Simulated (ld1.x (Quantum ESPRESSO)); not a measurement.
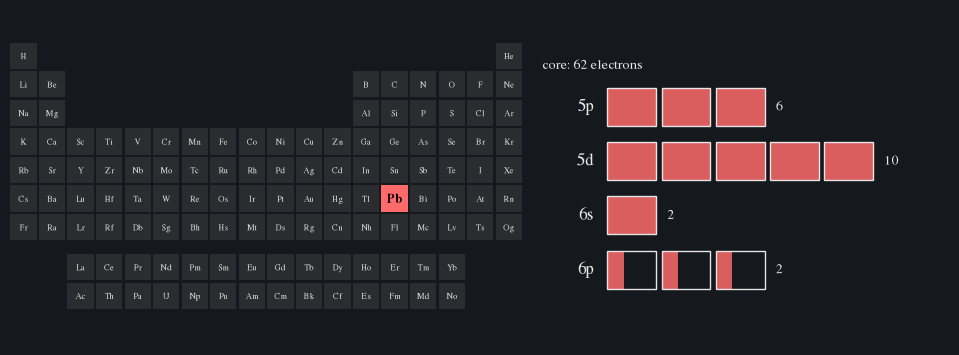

*Left, the place of lead in the periodic table; right, the valence shells of the reference configuration: a box for each of the 2l + 1 orbitals, shaded by the share of the shell that is filled, with the electron count at the right.*

Run report: Pb, pseudopotential generation

Lead (Pb, Z = 82), core [Kr] 4d10 4f14 5s2, reference valence 5p6 5d10 6s2 6p2, valence charge 20. Level asked for: RRKJ potential, Wu–Cohen, scalar-relativistic, made with ld1.x (Quantum ESPRESSO) 7.5.

**The input**
```
 &input
   title='Pb', zed=82., rel=1, dft='WC', iswitch=3,
   config='[Xe] 4f14 5d10 6s2 6p2',
   nld=3, rlderiv=1.95, eminld=-8.0, emaxld=5.0, deld=0.04
 /
 &inputp
   pseudotype=2, tm=.false., lloc=0,
   nlcc=.true., rcore=0.90,
   file_pseudopw='Pb.UPF', file_wfcaegen='ae.wfc', file_wfcncgen='nc.wfc', file_beta='beta', file_chi='chi'
 /
3
5P  2  1   6.00   0.00  0.95  0.95  0.0
5D  3  2  10.00   0.00  1.35  1.35  0.0
6S  1  0   2.00   0.00  1.80  1.80  0.0
 &test
   configts(1)='5p6 5d10 6s2 6p2'
 /
```

Run as:
```bash
ld1.x < Pb.in > Pb.out
```

**Output**
```
     Program LD1 v.7.5
     --------------------------- All-electron run ----------------------------

     Pb
     scalar relativistic calculation

     atomic number is 82.00
     dft =WC   lsd =0 sic =0 latt =0  beta=0.20 tr2=1.0E-14
     Exchange-correlation= WC
                           (   1   4  11   4   0   0   0)
     mesh =1281 r(mesh) =  98.81810 a.u. xmin = -7.00 dx = 0.01250
     1 Ry =  13.60569312 eV, c = 137.03599908

     n l     nl                  e(Ry)          e(Ha)          e(eV)
     1 0     1S 1( 2.00)     -6477.5371     -3238.7686    -88131.3823
     2 0     2S 1( 2.00)     -1158.5510      -579.2755    -15762.8898
     2 1     2P 1( 6.00)      -993.6877      -496.8439    -13519.8099
     3 0     3S 1( 2.00)      -278.1006      -139.0503     -3783.7517
     3 1     3P 1( 6.00)      -230.8400      -115.4200     -3140.7388
     4 0     4S 1( 2.00)       -62.9479       -31.4740      -856.4498
     4 1     4P 1( 6.00)       -47.4622       -23.7311      -645.7555
     3 2     3D 1(10.00)      -182.6554       -91.3277     -2485.1529
     5 0     5S 1( 2.00)       -10.5964        -5.2982      -144.1713
     5 1     5P 1( 6.00)        -6.3055        -3.1527       -85.7904
     4 2     4D 1(10.00)       -29.5475       -14.7738      -402.0146
     4 3     4F 1(14.00)        -9.7687        -4.8843      -132.9093
     5 2     5D 1(10.00)        -1.5522        -0.7761       -21.1194
     6 0     6S 1( 2.00)        -0.8891        -0.4446       -12.0968
     6 1     6P 1( 2.00)        -0.2576        -0.1288        -3.5048

     final scf error:  4.2E-15 reached in  26 iterations

     Etot =  -41761.145539 Ry,  -20880.572769 Ha, -568189.330664 eV

     Ekin =   47217.380428 Ry,   23608.690214 Ha,  642425.188171 eV
     Encl = -104288.475022 Ry,  -52144.237511 Ha,-1418916.987414 eV
     Eh   =   16080.051208 Ry,    8040.025604 Ha,  218780.242136 eV
     Exc  =    -770.102152 Ry,    -385.051076 Ha,  -10477.773556 eV

     normalization and overlap integrals

     s(1S/1S) =  1.000000  <r> =   0.0160  <r2> =    0.0004  r(max) =   0.0099
     s(2S/2S) =  1.000000  <r> =   0.0676  <r2> =    0.0054  r(max) =   0.0575
     s(2P/2P) =  1.000000  <r> =   0.0614  <r2> =    0.0046  r(max) =   0.0476
     s(3S/3S) =  1.000000  <r> =   0.1745  <r2> =    0.0349  r(max) =   0.1601
     s(3P/3P) =  1.000000  <r> =   0.1765  <r2> =    0.0361  r(max) =   0.1622
     s(4S/4S) =  1.000000  <r> =   0.3842  <r2> =    0.1666  r(max) =   0.3609
     s(4P/4P) =  1.000000  <r> =   0.4100  <r2> =    0.1910  r(max) =   0.3842
     s(3D/3D) =  1.000000  <r> =   0.1599  <r2> =    0.0299  r(max) =   0.1311
     s(5S/5S) =  1.000000  <r> =   0.8530  <r2> =    0.8153  r(max) =   0.7932
     s(5P/5P) =  1.000000  <r> =   0.9767  <r2> =    1.0764  r(max) =   0.8766
     s(4D/4D) =  1.000000  <r> =   0.4310  <r2> =    0.2144  r(max) =   0.3890
     s(4F/4F) =  1.000000  <r> =   0.4539  <r2> =    0.2467  r(max) =   0.3476
     s(5D/5D) =  1.000000  <r> =   1.3063  <r2> =    1.9909  r(max) =   1.0707
     s(6S/6S) =  1.000000  <r> =   2.3078  <r2> =    6.0517  r(max) =   1.9509
     s(6P/6P) =  1.000000  <r> =   3.3371  <r2> =   13.0165  r(max) =   2.6334

     ------------------------ End of All-electron run ------------------------

     --------------------- Generating NC pseudopotential ---------------------

      Generating local pot.: lloc=0, matching radius rcloc =   1.8000

      Computing core charge for nlcc:

       r > 0.91 : true rho core
       r < 0.91 : rho core = a sin(br)/r    a=  16.70  b=   2.94

      Integrated core pseudo-charge :   8.76

      Wfc   5P  rcut= 0.945  Estimated cut-off energy=      196.44 Ry
     l=   1 Node at 0.27411179
      This function has    1 nodes for 0 < r <    0.945

 %%%%%%%%%%%%%%%%%%%%%%%%%%%%%%%%%%%%%%%%%%%%%%%%%%%%%%%%%%%%%%%%%%%%%%%%%%%%%%
     Error in routine compute_phi (1):
     phi has nodes before r_c
 %%%%%%%%%%%%%%%%%%%%%%%%%%%%%%%%%%%%%%%%%%%%%%%%%%%%%%%%%%%%%%%%%%%%%%%%%%%%%%

     stopping ...
```

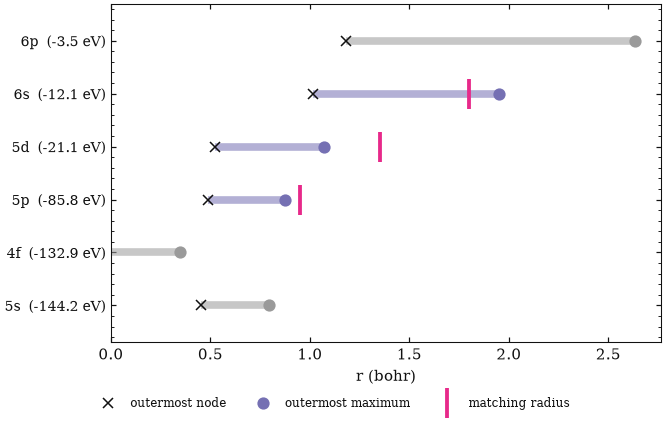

*Outer shells of the all-electron reference atom: each bar runs from the outermost node (or the nucleus) to the outermost maximum of u(r); the tick is the radius chosen for the pseudo-wave. Shells without a tick have no pseudo-wave of their own. Levels, nodes and maxima are from ld1.x, scalar-relativistic.*

- Radii against the shells: 5p: 0.95 bohr, outside the maximum; 5d: 1.35 bohr, outside the maximum; 6s: 1.80 bohr, between node and maximum.

**Outcome**

| quantity | value |
| --- | --- |
| outcome | ended with an error |
| hardware | 1 CPU thread, shared host |
| wall time | 0.63 s |

**What went wrong**

The generator stopped with the message “compute_phi: phi has nodes before r_c”. In words: the RRKJ expansion in Bessel functions gave a pseudo-wave with a node inside its radius.
